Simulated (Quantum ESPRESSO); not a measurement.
Run report: TiCl2, projected density-of-states run (part 1 of 2)

The run: projected density-of-states run of TiCl2 (Fm-3m, 3 atoms in the cell). Method and program: Kohn-Sham DFT of a periodic cell, PBE, DFT+U, GBRV 1.5 PBE, spin-polarised (Quantum ESPRESSO 7.5).

The structure was built on a prototype by a generator; it need not be a known phase.

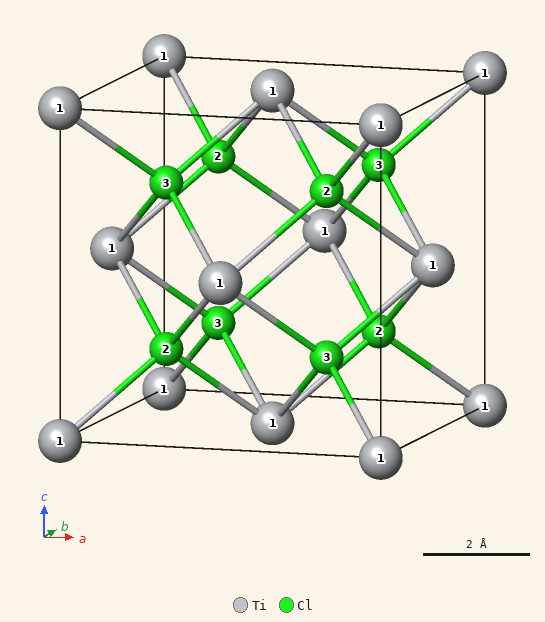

*The input geometry (ball-and-stick view of the cell 4 times as large as that of the calculation, set on its symmetry axes, seen slightly off an axis; atoms are numbered from 1 in the order of the input).*

**Input**
```
&CONTROL
  calculation = 'scf'
  prefix = 'pwscf'
  outdir = './tmp'
  pseudo_dir = './pseudo'
  tprnfor = .true.
  disk_io = 'low'
/
&SYSTEM
  ibrav = 0
  nat = 3
  ntyp = 2
  ecutwfc = 45
  ecutrho = 360
  nbnd = 23
  occupations = 'smearing'
  smearing = 'gaussian'
  degauss = 0.00367493
  nspin = 2
  starting_magnetization(1) = 0.1667
  starting_magnetization(2) = 0
  nosym = .true.
/
&ELECTRONS
  conv_thr = 1.2d-07
  electron_maxstep = 120
  mixing_beta = 0.3
  mixing_ndim = 12
  startingpot = 'file'
  mixing_fixed_ns = 12
/
ATOMIC_SPECIES
Ti    47.8670 ti_pbe_v1.4.uspp.F.UPF
Cl    35.4500 cl_pbe_v1.4.uspp.F.UPF
CELL_PARAMETERS angstrom
   0.0000000000    3.1996761100    3.1996761100
   3.1996761100    0.0000000000    3.1996761100
   3.1996761100    3.1996761100    0.0000000000
ATOMIC_POSITIONS crystal
Ti     0.0000000000    0.0000000000    0.0000000000
Cl     0.2500000000    0.2500000000    0.2500000000
Cl     0.7500000000    0.7500000000    0.7500000000
K_POINTS automatic
3 3 3 0 0 0
HUBBARD {atomic}
U Ti-3d 6.0
```

**File nscf.in**
```
&CONTROL
  calculation = 'nscf'
  prefix = 'pwscf'
  outdir = './tmp'
  pseudo_dir = './pseudo'
  disk_io = 'low'
/
&SYSTEM
  ibrav = 0
  nat = 3
  ntyp = 2
  ecutwfc = 45
  ecutrho = 360
  nbnd = 23
  occupations = 'tetrahedra_opt'
  nspin = 2
  starting_magnetization(1) = 0.1667
  starting_magnetization(2) = 0
  nosym = .true.
/
&ELECTRONS
  conv_thr = 1d-08
  electron_maxstep = 120
  mixing_beta = 0.3
  mixing_ndim = 12
  startingpot = 'file'
  mixing_fixed_ns = 12
/
ATOMIC_SPECIES
Ti    47.8670 ti_pbe_v1.4.uspp.F.UPF
Cl    35.4500 cl_pbe_v1.4.uspp.F.UPF
CELL_PARAMETERS angstrom
   0.0000000000    3.1996761100    3.1996761100
   3.1996761100    0.0000000000    3.1996761100
   3.1996761100    3.1996761100    0.0000000000
ATOMIC_POSITIONS crystal
Ti     0.0000000000    0.0000000000    0.0000000000
Cl     0.2500000000    0.2500000000    0.2500000000
Cl     0.7500000000    0.7500000000    0.7500000000
K_POINTS automatic
5 5 5 0 0 0
HUBBARD {atomic}
U Ti-3d 6.0
```

**File projwfc.in**
```
&PROJWFC
  prefix = 'pwscf'
  outdir = './tmp'
  filpdos = 'p'
  Emin = -6
  Emax = 19
  DeltaE = 0.05
/
```

**File start.in**
```
&CONTROL
  calculation = 'scf'
  prefix = 'pwscf'
  outdir = './tmp'
  pseudo_dir = './pseudo'
  disk_io = 'nowf'
/
&SYSTEM
  ibrav = 0
  nat = 3
  ntyp = 2
  ecutwfc = 45
  ecutrho = 360
  nbnd = 23
  occupations = 'smearing'
  smearing = 'gaussian'
  degauss = 0.00367493
  nspin = 2
  starting_magnetization(1) = 0.1667
  starting_magnetization(2) = 0
  nosym = .true.
/
&ELECTRONS
  conv_thr = 1.2d-07
  electron_maxstep = 1
  mixing_beta = 0.3
  mixing_ndim = 12
  scf_must_converge = .false.
/
ATOMIC_SPECIES
Ti    47.8670 ti_pbe_v1.4.uspp.F.UPF
Cl    35.4500 cl_pbe_v1.4.uspp.F.UPF
CELL_PARAMETERS angstrom
   0.0000000000    3.1996761100    3.1996761100
   3.1996761100    0.0000000000    3.1996761100
   3.1996761100    3.1996761100    0.0000000000
ATOMIC_POSITIONS crystal
Ti     0.0000000000    0.0000000000    0.0000000000
Cl     0.2500000000    0.2500000000    0.2500000000
Cl     0.7500000000    0.7500000000    0.7500000000
K_POINTS automatic
3 3 3 0 0 0
HUBBARD {atomic}
U Ti-3d 6.0
```

Command:
```bash
OMP_NUM_THREADS=1 pw.x -in start.in > start.out
cp occup.txt tmp/pwscf.save/occup.txt
OMP_NUM_THREADS=1 pw.x -in pw.in > pw.out
OMP_NUM_THREADS=1 pw.x -in nscf.in > nscf.out
OMP_NUM_THREADS=1 projwfc.x -in projwfc.in > projwfc.out
```

**Log**
```
This program is part of the open-source Quantum ESPRESSO suite
     for quantum simulation of materials; please cite
         "P. Giannozzi et al., J. Phys.:Condens. Matter 21 395502 (2009);
         "P. Giannozzi et al., J. Phys.:Condens. Matter 29 465901 (2017);
         "P. Giannozzi et al., J. Chem. Phys. 152 154105 (2020);
          URL
     in publications or presentations arising from this work. More details at

     G-vector sticks info
     --------------------
     sticks:   dense  smooth     PW     G-vecs:    dense   smooth      PW
     Sum        1813     913    265                51109    18053    2891

     Using Slab Decomposition

     bravais-lattice index     =            0
     lattice parameter (alat)  =       8.5511  a.u.
     unit-cell volume          =     442.1246 (a.u.)^3
     number of atoms/cell      =            3
     number of atomic types    =            2
     number of electrons       =        26.00
     number of Kohn-Sham states=           23
     kinetic-energy cutoff     =      45.0000  Ry
     charge density cutoff     =     360.0000  Ry
     scf convergence threshold =      1.2E-07
     mixing beta               =       0.3000
     number of iterations used =           12  plain     mixing
     Exchange-correlation=  SLA  PW   PBX  PBC
                           (   1   4   3   4   0   0   0)
     Hubbard projectors: atomic
     Hubbard parameters of DFT+U (Dudarev formulation) in eV:
     U(Ti-3d) =  6.0000

     Internal variables: lda_plus_u =T, lda_plus_u_kind = 0

     Internal variables: orbital_resolved =F, hub_pot_fix =F, apply_U = F

     celldm(1)=   8.551059  celldm(2)=   0.000000  celldm(3)=   0.000000
     celldm(4)=   0.000000  celldm(5)=   0.000000  celldm(6)=   0.000000

     crystal axes: (cart. coord. in units of alat)
               a(1) = (   0.000000   0.707107   0.707107 )
               a(2) = (   0.707107   0.000000   0.707107 )
               a(3) = (   0.707107   0.707107   0.000000 )

     reciprocal axes: (cart. coord. in units 2 pi/alat)
               b(1) = ( -0.707107  0.707107  0.707107 )
               b(2) = (  0.707107 -0.707107  0.707107 )
               b(3) = (  0.707107  0.707107 -0.707107 )

     PseudoPot. # 1 for Ti read from file:
     ti_pbe_v1.4.uspp.F.UPF
     Pseudo is Ultrasoft + core correction, Zval = 12.0
     Generated by new atomic code, or converted to UPF format
     Using radial grid of  851 points,  6 beta functions with:
                l(1) =   0
                l(2) =   0
                l(3) =   1
                l(4) =   1
                l(5) =   2
                l(6) =   2
     Q(r) pseudized with  6 coefficients,  rinner =    1.000   1.000   1.000
                                                       1.000   1.000

     PseudoPot. # 2 for Cl read from file:
     cl_pbe_v1.4.uspp.F.UPF
     Pseudo is Ultrasoft + core correction, Zval =  7.0
     Generated by new atomic code, or converted to UPF format
     Using radial grid of  909 points,  6 beta functions with:
                l(1) =   0
                l(2) =   0
                l(3) =   1
                l(4) =   1
                l(5) =   2
                l(6) =   2
     Q(r) pseudized with  8 coefficients,  rinner =    1.300   1.300   1.300
                                                       1.300   1.300

     atomic species   valence    mass     pseudopotential
     Ti               12.00    47.86700     Ti( 1.00)
     Cl                7.00    35.45000     Cl( 1.00)

     Starting magnetic structure
     atomic species   magnetization
     Ti              0.167
     Cl              0.000

     No symmetry found

   Cartesian axes

     site n.     atom                  positions (alat units)
         1        Ti     tau(   1) = (   0.0000000   0.0000000   0.0000000  )
         2        Cl     tau(   2) = (   0.3535534   0.3535534   0.3535534  )
         3        Cl     tau(   3) = (   1.0606602   1.0606602   1.0606602  )

     number of k points=    14  Gaussian smearing, width (Ry)=  0.0037
                       cart. coord. in units 2pi/alat
        k(    1) = (   0.0000000   0.0000000   0.0000000), wk =   0.0370370
        k(    2) = (   0.2357023   0.2357023  -0.2357023), wk =   0.0740741
        k(    3) = (   0.2357023  -0.2357023   0.2357023), wk =   0.0740741
        k(    4) = (   0.4714045   0.0000000  -0.0000000), wk =   0.0740741
        k(    5) = (  -0.0000000  -0.4714045   0.4714045), wk =   0.0740741
        k(    6) = (  -0.2357023   0.2357023   0.2357023), wk =   0.0740741
        k(    7) = (   0.0000000   0.4714045  -0.0000000), wk =   0.0740741
        k(    8) = (  -0.4714045  -0.0000000   0.4714045), wk =   0.0740741
        k(    9) = (  -0.0000000   0.0000000   0.4714045), wk =   0.0740741
        k(   10) = (   0.2357023   0.2357023   0.2357023), wk =   0.0740741
        k(   11) = (  -0.2357023  -0.2357023   0.7071068), wk =   0.0740741
        k(   12) = (  -0.4714045   0.4714045  -0.0000000), wk =   0.0740741
        k(   13) = (  -0.2357023   0.7071068  -0.2357023), wk =   0.0740741
        k(   14) = (  -0.7071068   0.2357023   0.2357023), wk =   0.0740741

     Dense  grid:    51109 G-vectors     FFT dimensions: (  54,  54,  54)

     Smooth grid:    18053 G-vectors     FFT dimensions: (  40,  40,  40)

     Check: negative core charge=   -0.000007
     Generating pointlists ...
     new r_m :   0.2526 (alat units)  2.1600 (a.u.) for type    1
     new r_m :   0.2526 (alat units)  2.1600 (a.u.) for type    2

     The initial density is read from file :
     ./tmp/pwscf.save/charge-density

     negative rho (up, down):  1.405E-02 1.651E-02
     Number of Hubbard iterations with fixed ns = 12

     STARTING HUBBARD OCCUPATIONS:

     =================== HUBBARD OCCUPATIONS ===================
     ------------------------ ATOM    1 ------------------------
     Tr[ns(  1)] (up, down, total) =   2.00000  0.00000  2.00000
     Atomic magnetic moment for atom   1 =   2.00000
     SPIN  1
     eigenvalues:
      -0.000 -0.000  0.000  1.000  1.000
     eigenvectors (columns):
      -0.544  0.161  0.765 -0.304  0.026
       0.320 -0.377  0.566  0.635 -0.179
       0.306  0.713  0.160  0.279  0.543
       0.648  0.224  0.222 -0.520 -0.458
       0.297 -0.523  0.142 -0.394  0.680
     occupation matrix ns (before diag.):
       0.093 -0.198 -0.071  0.147  0.138
      -0.198  0.435  0.080 -0.248 -0.372
      -0.071  0.080  0.372 -0.394  0.259
       0.147 -0.248 -0.394  0.481 -0.106
       0.138 -0.372  0.259 -0.106  0.618
     SPIN  2
     eigenvalues:
       0.000  0.000  0.000  0.000  0.000
     eigenvectors (columns):
       1.000  0.000  0.000  0.000  0.000
       0.000  1.000  0.000  0.000  0.000
       0.000  0.000  1.000  0.000  0.000
       0.000  0.000  0.000  1.000  0.000
       0.000  0.000  0.000  0.000  1.000
     occupation matrix ns (before diag.):
       0.000  0.000  0.000  0.000  0.000
       0.000  0.000  0.000  0.000  0.000
       0.000  0.000  0.000  0.000  0.000
       0.000  0.000  0.000  0.000  0.000
       0.000  0.000  0.000  0.000  0.000

     Number of occupied Hubbard levels =    2.0000

     Atomic wfc used for Hubbard projectors are NOT orthogonalized

     Starting wfcs are   18 randomized atomic wfcs +    5 random wfcs

     Self-consistent Calculation

     iteration #  1     ecut=    45.00 Ry     beta= 0.30
     Davidson diagonalization with overlap
     ethr =  1.00E-05,  avg # of iterations = 12.9

     =================== HUBBARD OCCUPATIONS ===================
     ------------------------ ATOM    1 ------------------------
     Tr[ns(  1)] (up, down, total) =   2.15666  0.24327  2.39994
     Atomic magnetic moment for atom   1 =   1.91339
     SPIN  1
     eigenvalues:
       0.028  0.068  0.085  0.987  0.989
     eigenvectors (columns):
      -0.911  0.218 -0.004  0.226  0.266
      -0.128  0.470  0.604 -0.319 -0.544
       0.090  0.624 -0.536 -0.514  0.225
       0.322  0.579  0.005  0.749 -0.010
       0.204  0.082  0.590 -0.145  0.764
     occupation matrix ns (before diag.):
       0.147 -0.204 -0.049  0.165  0.164
      -0.204  0.439  0.033 -0.213 -0.333
      -0.049  0.033  0.362 -0.358  0.221
       0.165 -0.213 -0.358  0.580 -0.109
       0.164 -0.333  0.221 -0.109  0.628
     SPIN  2
     eigenvalues:
       0.014  0.014  0.071  0.071  0.071
     eigenvectors (columns):
      -0.999 -0.047  0.000  0.000  0.000
      -0.000 -0.000  0.361 -0.378 -0.853
       0.000 -0.000 -0.475  0.712 -0.517
       0.047 -0.999  0.000 -0.000  0.000
      -0.000 -0.000 -0.803 -0.592 -0.077
     occupation matrix ns (before diag.):
       0.014 -0.000  0.000  0.000 -0.000
      -0.000  0.071  0.000 -0.000  0.000
       0.000  0.000  0.071 -0.000 -0.000
       0.000 -0.000 -0.000  0.014 -0.000
      -0.000  0.000 -0.000 -0.000  0.071

     Number of occupied Hubbard levels =    2.3999

     RESET ns to initial values (iter <= mixing_fixed_ns)

     negative rho (up, down):  1.428E-02 1.663E-02

     total energy              =    -185.84866938 Ry
     estimated scf accuracy    <       0.12148498 Ry

     total magnetization       =     2.00 Bohr mag/cell
     absolute magnetization    =     2.05 Bohr mag/cell

     iteration #  2     ecut=    45.00 Ry     beta= 0.30
     Davidson diagonalization with overlap
     ethr =  4.67E-04,  avg # of iterations =  1.0

     RESET ns to initial values (iter <= mixing_fixed_ns)

     negative rho (up, down):  1.460E-02 1.675E-02

     total energy              =    -185.87085635 Ry
     estimated scf accuracy    <       0.05066546 Ry

     total magnetization       =     2.00 Bohr mag/cell
     absolute magnetization    =     2.04 Bohr mag/cell

     iteration #  3     ecut=    45.00 Ry     beta= 0.30
     Davidson diagonalization with overlap
     ethr =  1.95E-04,  avg # of iterations =  2.0

     RESET ns to initial values (iter <= mixing_fixed_ns)

     negative rho (up, down):  1.456E-02 1.664E-02

     total energy              =    -185.87847988 Ry
     estimated scf accuracy    <       0.00408296 Ry

     total magnetization       =     2.00 Bohr mag/cell
     absolute magnetization    =     2.02 Bohr mag/cell

     iteration #  4     ecut=    45.00 Ry     beta= 0.30
     Davidson diagonalization with overlap
     ethr =  1.57E-05,  avg # of iterations =  2.0

     RESET ns to initial values (iter <= mixing_fixed_ns)

     negative rho (up, down):  1.452E-02 1.657E-02

     total energy              =    -185.87914042 Ry
     estimated scf accuracy    <       0.00019208 Ry

     total magnetization       =     2.00 Bohr mag/cell
     absolute magnetization    =     2.02 Bohr mag/cell

     iteration #  5     ecut=    45.00 Ry     beta= 0.30
     Davidson diagonalization with overlap
     ethr =  7.39E-07,  avg # of iterations =  2.9

     RESET ns to initial values (iter <= mixing_fixed_ns)

     negative rho (up, down):  1.450E-02 1.654E-02

     total energy              =    -185.87919165 Ry
     estimated scf accuracy    <       0.00002759 Ry

     total magnetization       =     2.00 Bohr mag/cell
     absolute magnetization    =     2.02 Bohr mag/cell

     iteration #  6     ecut=    45.00 Ry     beta= 0.30
     Davidson diagonalization with overlap
     ethr =  1.06E-07,  avg # of iterations =  2.0

     RESET ns to initial values (iter <= mixing_fixed_ns)

     negative rho (up, down):  1.449E-02 1.652E-02

     total energy              =    -185.87921084 Ry
     estimated scf accuracy    <       0.00000329 Ry

     total magnetization       =     2.00 Bohr mag/cell
     absolute magnetization    =     2.02 Bohr mag/cell

     iteration #  7     ecut=    45.00 Ry     beta= 0.30
     Davidson diagonalization with overlap
     ethr =  1.26E-08,  avg # of iterations =  4.0

     RESET ns to initial values (iter <= mixing_fixed_ns)

     negative rho (up, down):  1.448E-02 1.651E-02

     total energy              =    -185.87921863 Ry
     estimated scf accuracy    <       0.00000035 Ry

     total magnetization       =     2.00 Bohr mag/cell
     absolute magnetization    =     2.02 Bohr mag/cell

     iteration #  8     ecut=    45.00 Ry     beta= 0.30
     Davidson diagonalization with overlap
     ethr =  1.35E-09,  avg # of iterations =  2.3

     RESET ns to initial values (iter <= mixing_fixed_ns)

     negative rho (up, down):  1.447E-02 1.649E-02

     total energy              =    -185.87922195 Ry
     estimated scf accuracy    <       0.00000012 Ry

     total magnetization       =     2.00 Bohr mag/cell
     absolute magnetization    =     2.02 Bohr mag/cell

     iteration #  9     ecut=    45.00 Ry     beta= 0.30
     Davidson diagonalization with overlap
     ethr =  4.70E-10,  avg # of iterations =  2.0

     RESET ns to initial values (iter <= mixing_fixed_ns)

     negative rho (up, down):  1.447E-02 1.649E-02

     Magnetic moment per site  (integrated on atomic sphere of radius R)
     atom   1 (R=0.253)  charge= 10.0080  magn=  1.7431
     atom   2 (R=0.253)  charge=  6.1993  magn=  0.0148
     atom   3 (R=0.253)  charge=  6.1993  magn=  0.0148

     End of self-consistent calculation

     =================== HUBBARD OCCUPATIONS ===================
     ------------------------ ATOM    1 ------------------------
     Tr[ns(  1)] (up, down, total) =   2.00000  0.00000  2.00000
     Atomic magnetic moment for atom   1 =   2.00000
     SPIN  1
     eigenvalues:
      -0.000 -0.000  0.000  1.000  1.000
     eigenvectors (columns):
      -0.544  0.161  0.765 -0.304  0.026
       0.320 -0.377  0.566  0.635 -0.179
       0.306  0.713  0.160  0.279  0.543
       0.648  0.224  0.222 -0.520 -0.458
       0.297 -0.523  0.142 -0.394  0.680
     occupation matrix ns (before diag.):
       0.093 -0.198 -0.071  0.147  0.138
      -0.198  0.435  0.080 -0.248 -0.372
      -0.071  0.080  0.372 -0.394  0.259
       0.147 -0.248 -0.394  0.481 -0.106
       0.138 -0.372  0.259 -0.106  0.618
     SPIN  2
     eigenvalues:
       0.000  0.000  0.000  0.000  0.000
     eigenvectors (columns):
       1.000  0.000  0.000  0.000  0.000
       0.000  1.000  0.000  0.000  0.000
       0.000  0.000  1.000  0.000  0.000
       0.000  0.000  0.000  1.000  0.000
       0.000  0.000  0.000  0.000  1.000
     occupation matrix ns (before diag.):
       0.000  0.000  0.000  0.000  0.000
       0.000  0.000  0.000  0.000  0.000
       0.000  0.000  0.000  0.000  0.000
       0.000  0.000  0.000  0.000  0.000
       0.000  0.000  0.000  0.000  0.000

     Number of occupied Hubbard levels =    2.0000

 ------ SPIN UP ------------

          k = 0.0000 0.0000 0.0000 (  2229 PWs)   bands (ev):

   -50.8471 -27.2878 -27.1075 -26.9512  -9.3460  -7.5867   0.7796   1.3352
     2.4281   4.4385   4.4457   4.4687   5.3320   6.4849   9.6488  10.0430
    10.9802  11.7561  12.0364  12.0848  12.0901  15.5697  15.7070
```

Timing: the Quantum ESPRESSO run behind this (3 atoms in its input) took 2.4 min on one thread of Arm Neoverse V2. The host was shared with other jobs.
